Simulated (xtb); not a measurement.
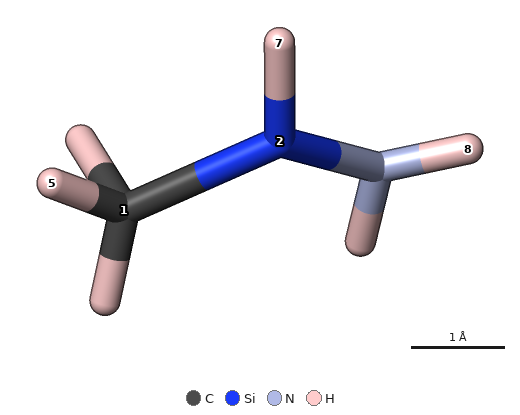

*The starting structure (stick view, seen at a tilt; atoms are numbered from 1 in the order of the input).*

**Geometry relaxation, with input and output: CH6NSi (part 1 of 3)**

System: CH6NSi, multiplicity 2.
Method: GFN-FF (xtb 6.7.1).

## Input file (struc.xyz)
```
9

C     -0.57454     0.83657    -0.66705
Si     1.03150     0.02924     0.02142
N      0.46238    -1.04584     1.23898
H     -1.21698    -0.05146    -1.33575
H     -0.33428     1.39558    -1.56155
H     -1.33206     1.35207    -0.14815
H      1.96918    -0.25528    -0.77511
H      1.17890    -1.46234     1.80469
H     -0.42661    -0.83198     1.70532
```

## File .CHRG
```
0
```

## File .UHF
```
1
```

## File input.inp
```
$thermo
   imagthr=-5
$end
```

Run on 1 thread of Intel Xeon (Granite Rapids), 96 GiB of memory available, shared host.

Launched with:
```bash
xtb --cma --wbo --ohess normal --gff -I input.inp -P 1 -- struc.xyz > run.log
```

## The program's output
```
* xtb version 6.7.1
   ID    Z sym.   atoms
    1    6 C      1
    2   14 Si     2
    3    7 N      3
    4    1 H      4-9

           -------------------------------------------------
          |                Calculation Setup                |
           -------------------------------------------------

          program call               : xtb --cma --wbo --ohess normal --gff -I input.inp -P 1 -- struc.xyz
          coordinate file            : struc.xyz
          omp threads                :                     1

          charge from .CHRG file: 0

          ==================== Thresholds ====================
          CN  :   150.00000
          rep :   500.00000
          disp:  2500.00000
          HB1 :   250.00000
          HB2 :   450.00000

          Pauling EN used:
          Z : 1  EN :  2.20
          Z : 6  EN :  2.55
          Z : 7  EN :  3.04
          Z :14  EN :  1.90
          electric field strengths (au): 0.000

           -------------------------------------------------
          |           Force Field Initialization            |
           -------------------------------------------------

          distances ...
          ----------------------------------------
          generating topology and atomic info file ...
          pair mat ...
          computing topology distances matrix with Floyd-Warshall algo ...
          making topology EEQ charges ...
          #fragments for EEQ constrain: 1
          ----------------------------------------
          generating topology and atomic info file ...
          pair mat ...
          computing topology distances matrix with Floyd-Warshall algo ...
          making topology EEQ charges ...
          #fragments for EEQ constrain: 1
          rings ...
          # BATM   32
          # H in HB   3

  atom   neighbors  erfCN metchar sp-hybrid imet pi  qest     coordinates
    1  C       4    3.39   0.00         3    0    0  -0.075   -2.160579   -0.176809   -0.367966
    2  Si      3    2.77   0.02         2    0    0   0.115    1.179529   -1.602107   -0.159414
    3  N       3    2.78   0.00         3    0    0  -0.340    3.130775    0.998488   -0.072457
    4  H       1    0.84   0.06         0    0    0   0.024   -2.687958    0.842434    1.769758
    5  H       1    0.97   0.00         0    0    0   0.024   -3.539376   -1.660167   -0.088767
    6  H       1    0.98   0.00         0    0    0   0.024   -2.890688    1.113909   -1.694882
    7  H       1    0.98   0.00         0    0    0  -0.008    1.532549   -3.555757    1.164688
    8  H       1    0.98   0.00         0    0    0   0.118    4.982252    0.614832   -0.215814
    9  H       1    0.98   0.00         0    0    0   0.118    2.516910    2.645231   -0.893169

          #atoms :   9
          #bonds :   8
          #angl  :   12
          #tors  :   11
          #nmol  :   1
          #optfrag :   1
           -------------------------------------------------
          |                   G F N - F F                   |
          |          A general generic force-field          |
          |                  Version 1.0.3                  |
           -------------------------------------------------
          Number of HB bonds (bound hydrogen)     18
          Number of HB bonds (unbound hydrogen)   0
          Number of XB bonds                      0

 E+G (total)                   0 d,  0 h,  0 min,  0.000 sec
 distance/D3 list               ...        0 min,  0.000 sec (  0.759%)
 non bonded repulsion           ...        0 min,  0.000 sec ( 14.000%)
 dCN                            ...        0 min,  0.000 sec (  4.320%)
 EEQ energy and q               ...        0 min,  0.000 sec (  7.693%)
 D3                             ...        0 min,  0.000 sec ( 25.569%)
 EEQ gradient                   ...        0 min,  0.000 sec (  5.861%)
 bonds                          ...        0 min,  0.000 sec (  8.014%)
 bend and torsion               ...        0 min,  0.000 sec ( 12.815%)
 bonded ATM                     ...        0 min,  0.000 sec (  5.300%)
 HB/XB (incl list setup)        ...        0 min,  0.000 sec ( 10.428%)

         :::::::::::::::::::::::::::::::::::::::::::::::::::::
         ::                     SUMMARY                     ::
         :::::::::::::::::::::::::::::::::::::::::::::::::::::
         :: total energy              -1.145872376466 Eh    ::
         :: gradient norm              0.201175961091 Eh/a0 ::
         ::.................................................::
         :: bond energy               -1.189705045496 Eh    ::
         :: angle energy               0.012801168417 Eh    ::
         :: torsion energy             0.000904546835 Eh    ::
         :: repulsion energy           0.057453176153 Eh    ::
         :: electrostat energy        -0.023994882117 Eh    ::
         :: dispersion energy         -0.003292919360 Eh    ::
         :: HB energy                  0.000000000000 Eh    ::
         :: XB energy                  0.000000000000 Eh    ::
         :: bonded atm energy         -0.000038420898 Eh    ::
         :: external energy            0.000000000000 Eh    ::
         :: add. restraining           0.000000000000 Eh    ::
         :: total charge               0.000000000000 e     ::
         :::::::::::::::::::::::::::::::::::::::::::::::::::::

      -----------------------------------------------------------
     |                   =====================                   |
     |                        A N C O P T                        |
     |                   =====================                   |
     |               Approximate Normal Coordinate               |
     |                Rational Function Optimizer                |
      -----------------------------------------------------------
      -----------------------------------------------------------
     |                   =====================                   |
     |                        A N C O P T                        |
     |                   =====================                   |
     |               Approximate Normal Coordinate               |
     |                Rational Function Optimizer                |
      -----------------------------------------------------------

          ...................................................
          :                      SETUP                      :
          :.................................................:
          :   optimization level            normal          :
          :   max. optcycles                   200          :
          :   ANC micro-cycles                  20          :
          :   degrees of freedom                21          :
          :.................................................:
          :   RF solver                   davidson          :
          :   write xtbopt.log                true          :
          :   linear?                        false          :
          :   energy convergence         0.5000000E-05 Eh   :
          :   grad. convergence          0.1000000E-02 Eh/α :
          :   maxmium RF displ.          1.0000000          :
          :   Hlow (freq-cutoff)         0.1000000E-01      :
          :   Hmax (freq-cutoff)         5.0000000          :
          :   S6 in model hess.         20.0000000          :
          ...................................................

generating ANC from exact Hessian ...
Using GFN-FF Lindh-Hessian
 Shifting diagonal of input Hessian by    8.7796021623741047E-003
 Lowest  eigenvalues of input Hessian
    0.000000    0.000000    0.000000    0.000000    0.000000    0.000000
    0.010000    0.013617    0.021614    0.043458    0.067090    0.102687
    0.118258    0.129637    0.159458    0.176718    0.208814    0.319206
 Highest eigenvalues
    0.832801    1.226069    1.273526    1.442991    1.803302    2.047093

........................................................................
.............................. CYCLE    1 ..............................
........................................................................
 * total energy  :    -1.1458724 Eh     change        0.0000000E+00 Eh
   gradient norm :     0.2011760 Eh/α   predicted     0.0000000E+00 (   0.00%)
   displ. norm   :     0.2957391 α      lambda       -0.4917235E-01
   maximum displ.:     0.1855117 α      in ANC's #15, #9, #14, ...

........................................................................
.............................. CYCLE    2 ..............................
........................................................................
 * total energy  :    -1.1783665 Eh     change       -0.3249409E-01 Eh
   gradient norm :     0.0846021 Eh/α   predicted    -0.2673652E-01 ( -17.72%)
   displ. norm   :     0.2842687 α      lambda       -0.1470892E-01
   maximum displ.:     0.1459316 α      in ANC's #6, #8, #3, ...

........................................................................
.............................. CYCLE    3 ..............................
........................................................................
 * total energy  :    -1.1874255 Eh     change       -0.9059063E-02 Eh
   gradient norm :     0.0402362 Eh/α   predicted    -0.7948764E-02 ( -12.26%)
   displ. norm   :     0.2398061 α      lambda       -0.3836632E-02
   maximum displ.:     0.1307347 α      in ANC's #1, #3, #7, ...

........................................................................
.............................. CYCLE    4 ..............................
........................................................................
 * total energy  :    -1.1897577 Eh     change       -0.2332147E-02 Eh
   gradient norm :     0.0191260 Eh/α   predicted    -0.2028635E-02 ( -13.01%)
   displ. norm   :     0.1610716 α      lambda       -0.1128996E-02
   maximum displ.:     0.1231060 α      in ANC's #3, #7, #1, ...

........................................................................
.............................. CYCLE    5 ..............................
........................................................................
 * total energy  :    -1.1905938 Eh     change       -0.8361053E-03 Eh
   gradient norm :     0.0150861 Eh/α   predicted    -0.5791436E-03 ( -30.73%)
   displ. norm   :     0.1853283 α      lambda       -0.1053840E-02
   maximum displ.:     0.1223673 α      in ANC's #3, #1, #11, ...

........................................................................
.............................. CYCLE    6 ..............................
........................................................................
 * total energy  :    -1.1912358 Eh     change       -0.6420529E-03 Eh
   gradient norm :     0.0111661 Eh/α   predicted    -0.5450189E-03 ( -15.11%)
   displ. norm   :     0.0702836 α      lambda       -0.2526238E-03
   maximum displ.:     0.0346914 α      in ANC's #1, #10, #2, ...

........................................................................
.............................. CYCLE    7 ..............................
........................................................................
 * total energy  :    -1.1914172 Eh     change       -0.1813408E-03 Eh
   gradient norm :     0.0080360 Eh/α   predicted    -0.1269368E-03 ( -30.00%)
   displ. norm   :     0.0542671 α      lambda       -0.1904365E-03
   maximum displ.:     0.0304721 α      in ANC's #10, #12, #1, ...

........................................................................
.............................. CYCLE    8 ..............................
........................................................................
 * total energy  :    -1.1915413 Eh     change       -0.1240729E-03 Eh
   gradient norm :     0.0047654 Eh/α   predicted    -0.9549945E-04 ( -23.03%)
   displ. norm   :     0.0508525 α      lambda       -0.9285168E-04
   maximum displ.:     0.0321971 α      in ANC's #2, #10, #6, ...
```

Time and hardware: the xtb run behind this (9 atoms in its input) needed 0.03 s on one thread of Intel Xeon 6975P-C (Granite Rapids). The machine was shared with other jobs.
